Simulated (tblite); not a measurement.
## Relaxed scan, with input and output: C₃H₉O₂ (charge +1)

The run: relaxed scan of C₃H₉O₂, charge +1. Method and program: GFN2-xTB relaxed scan under a harmonic restraint, gas phase (tblite 0.8.0).

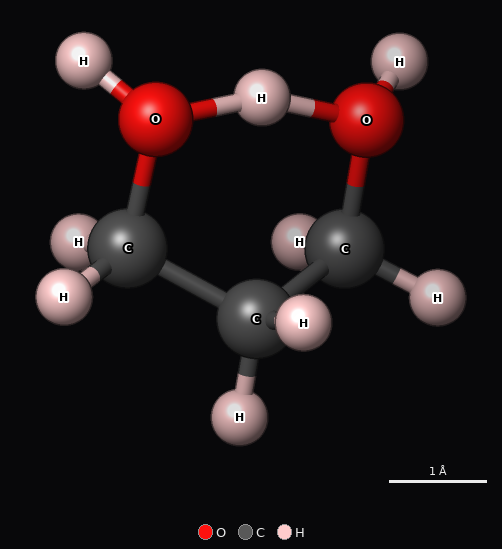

Figure 1. The structure (ball-and-stick view, seen at a tilt).

**The input**
```
{"job": {"xc": "GFN2-xTB", "basis": "xTB", "coordinate": [["d", [12, 4], 1], ["d", [12, 0], -1]], "kind": "drive"}, "charge": 1, "multiplicity": 1}
O     -0.770610     1.373052    -0.495243
C     -1.289302     0.067138    -0.127749
C     -0.290357    -0.552464     0.843459
C      1.072137    -0.711165     0.178165
O      1.519725     0.620378    -0.189900
H     -1.192119     1.713945    -1.298969
H     -1.402437    -0.554949    -1.020964
H     -2.265130     0.201938     0.344536
H     -0.656871    -1.523428     1.170746
H     -0.188475     0.091673     1.718048
H      1.799779    -1.143553     0.867874
H      1.003084    -1.343328    -0.711813
H      0.449774     1.174079    -0.468394
H      2.235188     0.590611    -0.842509
```

The first line tells a small driver script what to run in tblite; the rest is the geometry in Å.

Launched with:
```bash
OMP_NUM_THREADS=1 python <driver script> task.json out
```

**What the program printed**
```
point  coordinate     E/eV
  0     -0.159     -508.33682
  1     -0.313     -508.34387
  2     -0.463     -508.33756
  3     -0.609     -508.30579
  4     -0.758     -508.24600
  5     -0.911     -508.16967
  6     -1.068     -508.08780
  7     -1.224     -508.00712
```

**Summary**

| quantity | value |
| --- | --- |
| outcome | converged |
| hardware | 1 CPU thread, shared host |
| wall time | 0.75 s |
| peak memory | 0.19 GiB |

Hardware: one thread of Arm Neoverse V1. The machine was shared with other jobs.
